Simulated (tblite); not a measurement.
CH5GaN2: frequency calculation

CH5GaN2, computed with IPEA1-xTB, R-SCC (tblite 0.8.0).

The geometry was optimised with IPEA1-xTB.

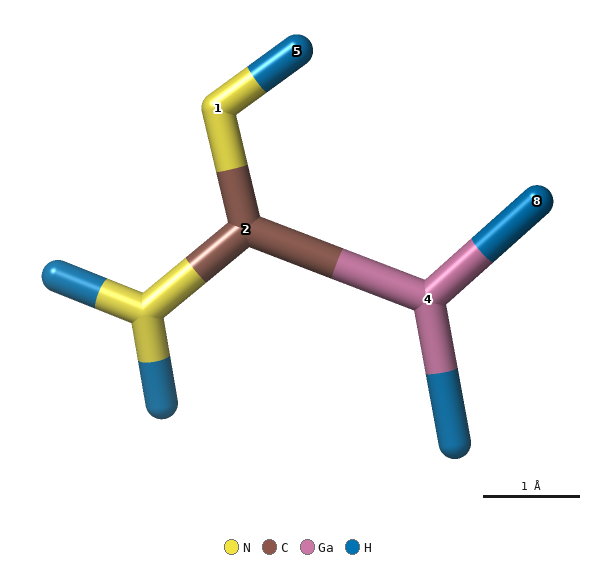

*The input geometry (stick view, seen on its broad side; atoms are numbered from 1 in the order of the input). Sticks mark near contacts.*

Bond lengths as drawn: C–Ga 2.04 Å, C–N 1.29 to 1.36 Å, Ga–H 1.54 Å and H–N 1.01 to 1.03 Å.

**Input (run.py)**
```python
"""IPEA1-xTB harmonic vibrations"""
import json
import numpy as np
from tblite.interface import Calculator
from ase.data import atomic_masses

symbols = ["N", "C", "N", "Ga", "H", "H", "H", "H", "H"]
numbers = np.array([7, 6, 7, 31, 1, 1, 1, 1, 1])
positions = np.array([  # bohr
    [-0.376335, 0.977697, -3.049426],
    [0.285241, 0.454797, -0.757338],
    [2.444518, 1.563563, 0.090295],
    [-1.633657, -1.968229, 1.544760],
    [-1.980728, 0.041578, -3.603831],
    [2.822293, 1.594944, 1.961657],
    [3.198995, 3.007845, -0.919790],
    [-3.912850, -3.370956, 0.399766],
    [-0.847289, -2.301424, 4.333907],
])

tb = Calculator("IPEA1-xTB", numbers, positions, charge=0, uhf=0)
tb.set("verbosity", 0)
tb.set("accuracy", 0.1)
wfn = tb.singlepoint()
h = 0.005  # bohr
n = positions.size
H, D = np.zeros((n, n)), np.zeros((n, 3))
for a in range(n):
    g, d = [], []
    for sign in (1, -1):
        x = positions.ravel().copy()
        x[a] += sign * h
        tb.update(x.reshape(-1, 3))
        y = tb.singlepoint()
        g.append(y.get('gradient').ravel())
        d.append(y.get('dipole'))
    H[a], D[a] = (g[0] - g[1]) / (2 * h), (d[0] - d[1]) / (2 * h)
mass = np.repeat(atomic_masses[numbers], 3)
H = (H + H.T) / 2 / np.sqrt(np.outer(mass, mass))
# project out translations and rotations
com = positions - atomic_masses[numbers] @ positions / atomic_masses[numbers].sum()
T = [np.tile(v, len(numbers)) for v in np.eye(3)] + [np.cross(com, v).ravel() for v in np.eye(3)]
U, sv, _ = np.linalg.svd((np.array(T) * np.sqrt(mass)).T)
Q = U[:, (sv > 1e-3 * sv.max()).sum():]
w, V = np.linalg.eigh(Q.T @ H @ Q)
freq = np.sign(w) * np.sqrt(np.abs(w)) * 5140.487
inten = (((Q @ V).T / np.sqrt(mass)) @ D) ** 2
inten = inten.sum(axis=1) * 974.88
print(f"E = {wfn.get('energy'):.8f} Eh, max gradient {np.abs(wfn.get('gradient')).max():.2e} Eh/bohr")
print("mode   frequency/cm^-1   IR/(km/mol)")
for i, (v, s) in enumerate(zip(freq, inten), 1):
    print(f"{i:4d} {v:14.2f} {s:14.3f}")
zpe = freq[freq > 0].sum() / 2 / 219474.63
print(f"imaginary modes: {(freq < -10).sum()}, zero-point energy {zpe:.6f} Eh = {zpe * 627.5095:.4f} kcal/mol")
out = {k: np.asarray(wfn.get(k)).tolist() for k in ("energy", "gradient", "charges", "dipole", "orbital-energies", "orbital-occupations")}
out.update(symbols=symbols, positions=(positions * 0.529177210903).tolist(), frequencies=freq.tolist(), intensities=inten.tolist(), zpe=zpe)
json.dump(out, open("results.json", "w"))
```

Launched with:
```bash
python run.py
```

**What the program printed**
```
E = -14.25753720 Eh, max gradient 2.05e-05 Eh/bohr
mode   frequency/cm^-1   IR/(km/mol)
   1         -51.32         10.821
   2         226.55          5.417
   3         291.71         66.933
   4         365.56        320.355
   5         387.52         83.424
   6         516.63         76.070
   7         539.60        172.420
   8         621.58          6.422
   9         711.25         15.105
  10         807.78        355.656
  11         870.14         54.238
  12        1206.06          7.720
  13        1261.45        189.654
  14        1495.70         39.601
  15        1654.10         86.279
  16        1739.23        310.139
  17        2467.52        540.736
  18        2506.53        326.256
  19        3775.70         32.855
  20        3915.28          8.220
  21        4007.62          5.923
imaginary modes: 1, zero-point energy 0.066904 Eh = 41.9830 kcal/mol
```

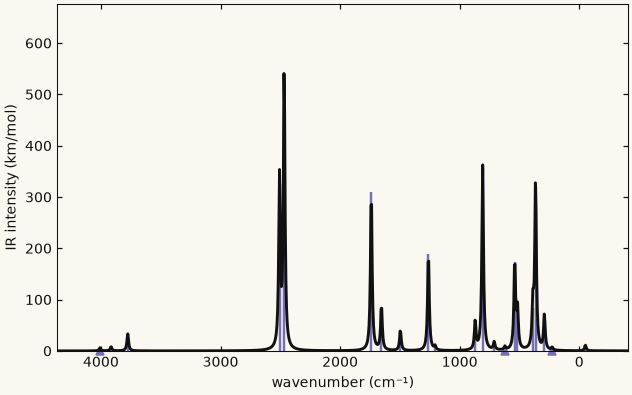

*Harmonic infrared spectrum, unscaled: sticks (degenerate modes added up, dark ones marked on the axis) with a Lorentzian envelope of 16 cm⁻¹ full width, scaled to the tallest stick; imaginary modes are drawn at negative wavenumbers.*

21 modes from 51i to 4008 cm⁻¹, 1 imaginary beyond 8i (51i cm⁻¹): not a clean minimum; so soft a mode can be a shallow saddle, an incomplete relaxation or noise of the force constants. The strongest line is at 2468 cm⁻¹ (541 km/mol).

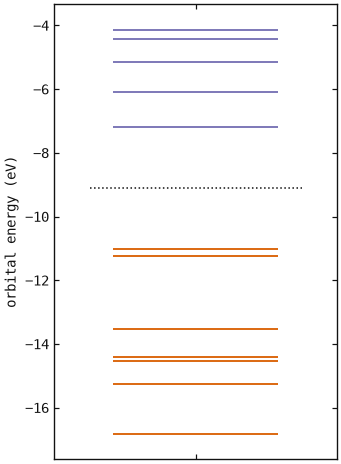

*Orbital energies near the frontier; the dotted line parts filled from empty levels, and levels within 0.02 eV of each other stand side by side.*

Highest filled −11.02 eV, lowest empty −7.18 eV, 3.84 eV apart.

**Summary**

| quantity | value |
| --- | --- |
| outcome | converged |
| total energy | −14.257537 hartree |
| basis functions | 34 |
| largest force | 0.001 eV/Å |
| HOMO | −11.02 eV |
| LUMO | −7.18 eV |
| zero-point energy | 0.066904 hartree |
| dipole moment | 3.47 D |
| wavenumbers, lowest and highest | 51i and 4008 cm⁻¹ |
| hardware | 1 thread of Arm Neoverse V1, 24 GiB of memory available, shared host |
| peak memory | 0.069 GiB |

**Remarks**

Settings chosen away from the usual ones: displacement.

Run time: the tblite run behind this (9 atoms in its input) took 0.44 s of wall time on one thread of Arm Neoverse V1. The machine was shared with other jobs, which can slow a run.
